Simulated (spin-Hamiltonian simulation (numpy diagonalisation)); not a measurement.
# Muon spin polarisation beside ³¹P nuclei

Without an applied field, a muon's spin precesses in the fields of nearby nuclear moments. The curve is computed for a muon at rest with two ³¹P nuclei on opposite sides, both 1.59 Å away, averaged over a powder.

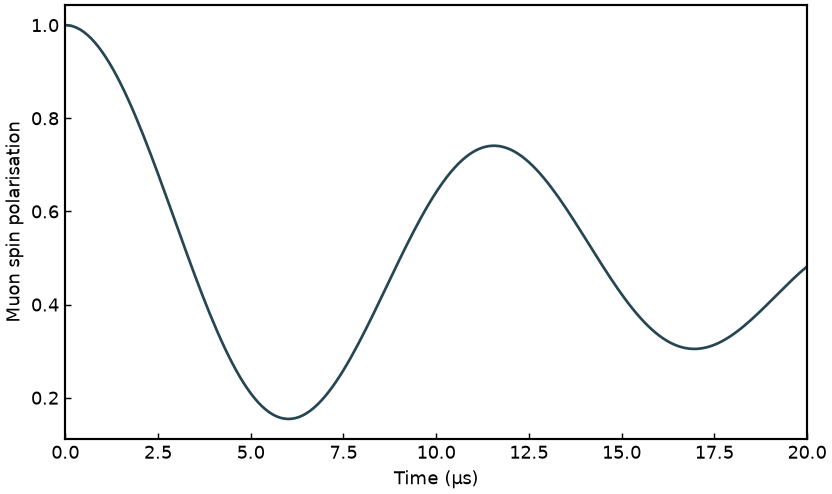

The polarisation first falls to 0.15 at 6.0 µs. Several frequencies overlap in the signal; the strongest parts are near 0.09 and 0.07 MHz. They scale with the dipolar frequency (μ₀/4π) h γ_μ γ_n / r³, 0.039 MHz for the ³¹P nuclei, and so with 1/r³: the signal measures the distance to them.
